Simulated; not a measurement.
**CH₆OSi₂: density, localisation and related maps**

```xyz
10

O    -1.2162   -0.2668   -2.4115
C    -1.2104    0.3703   -1.3904
Si    0.4028    0.7443   -0.4026
Si    0.5865   -0.8519    1.3024
H    -2.1759    0.7426   -0.9688
H     0.2777    2.1020    0.1969
H     1.5576    0.6896   -1.3335
H     1.7768   -0.5664    2.1464
H     0.7160   -2.2081    0.7097
H    -0.6318   -0.8067    2.1543
```

Geometry: PBE0-D4/def2-TZVP.

Method: RKS PBE0-D4/def2-TZVPP.

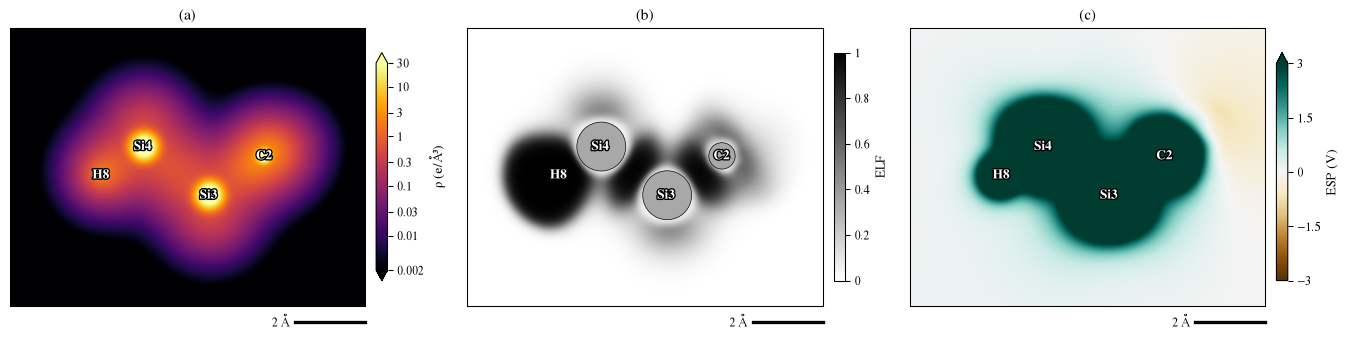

Figure 1. (a) total electron density; (b) electron localisation function; (c) molecular electrostatic potential on the plane of atoms C2, Si3 and Si4. Grey discs cover the atomic cores in the ELF map.

**Describe what can be read from this map.**

Atoms in the plane: C, Si and H.
C–Si (1.93 Å): ρ at the midpoint is about 0.91 e/Å³; the ELF peaks at about 1 between the atoms: localised, covalent bonding.
Si–Si (2.34 Å): ρ is about 0.63 e/Å³ halfway; the ELF peaks at about 1 between the atoms (a covalent bond).
Si–H (1.49 Å): ρ at the midpoint is about 0.8 e/Å³; the ELF climbs to about 1 towards the hydrogen, as it does in any bond to H.
In this plane, outside the dense part of the molecule, the potential is most negative (−0.7 V) near O1, which lies off the plane.

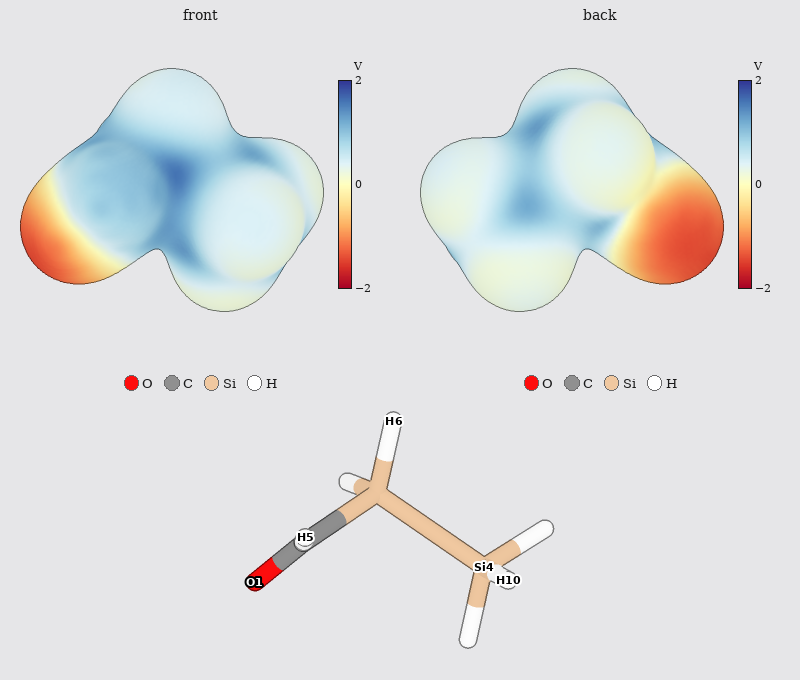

Figure 2. The electrostatic potential painted on the density surface at 0.002 e/bohr³, seen from the front and from behind; the colour scale runs from red (negative) to blue (positive). The bare structure is drawn below in the same view.

**Which sites attract a positive test charge, and which a negative one?**

A positive charge is drawn to the negative regions and a negative charge to the positive ones. The most negative region (about −1.4 V, or −32 kcal/mol for a unit charge) lies over O1, the most positive (about +1.4 V, or +32 kcal/mol for a unit charge) over Si3. O1 is a likely acceptor of a hydrogen bond.

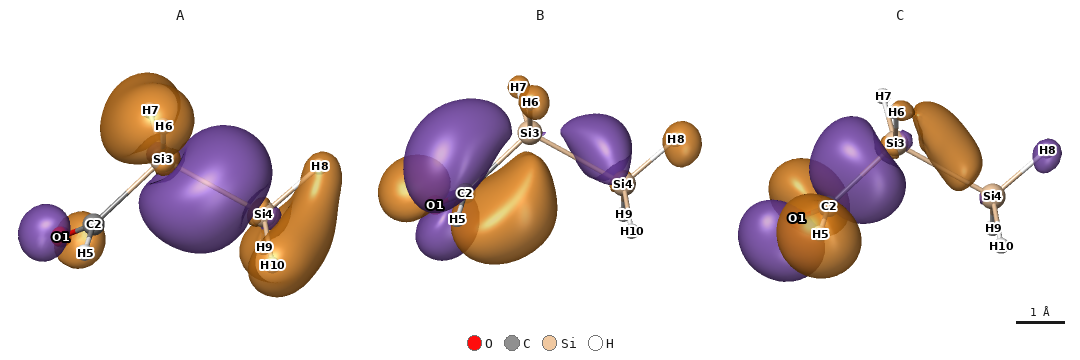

Figure 3. Three frontier orbitals at ±0.1 Å⁻³ᐟ² (orange and purple are the two phases), in no order.

**Order the three orbitals by energy and name them.**

A is the HOMO−1 (−8.73 eV). Its weight (Hirshfeld) is mainly on Si3 (about 35 %), Si4 (about 35 %) and H6 (about 5 %). C is the HOMO (−7.07 eV). It lies mainly on O1 (about 50 %), C2 (about 20 %), Si3 (about 15 %) and H5 (about 10 %). B is the LUMO (−1.75 eV). Its weight (Hirshfeld) is mainly on C2 (about 40 %), O1 (about 30 %), Si3 (about 15 %) and Si4 (about 10 %); π-antibonding (π*) across C2–O1.

**What is the HOMO–LUMO gap?**

5.32 eV between the orbital energies.

Timing: the PBE0-D4/def2-TZVPP single point behind this (10 atoms in its input) needed 3.4 s on 2 threads of Arm Neoverse V2. Launch command: `dft run in.yaml --threads 2 --pin off --events-out ev --progress --plain --max-ram 4352MiB`. The host was shared with other jobs. The program was a development build.
